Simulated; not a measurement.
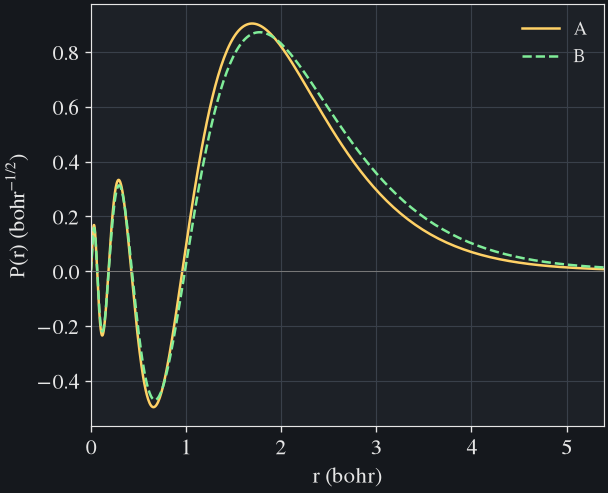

Two nuclei with the same 85 electrons, [Xe] 4f14 5d10 6s2 6p5, were computed: Ac⁴⁺; Th⁵⁺. All numbers are computed, not measured: non-relativistic Kohn-Sham, PBE, spin-unpolarised, spherical densities, point nucleus (the in-house radial solver).

The plot shows P(r) = r R(r) of the 6p orbital in both runs.

> Which curve belongs to which run?

A is Th⁵⁺ (⟨r⟩ = 1.82 bohr, eigenvalue −65.7 eV); B is Ac⁴⁺ (⟨r⟩ = 1.93 bohr, eigenvalue −51.5 eV). The larger nuclear charge pulls the orbital in.

Two timed runs behind this took 0.12 s of wall time each, on one thread (processor not recorded).
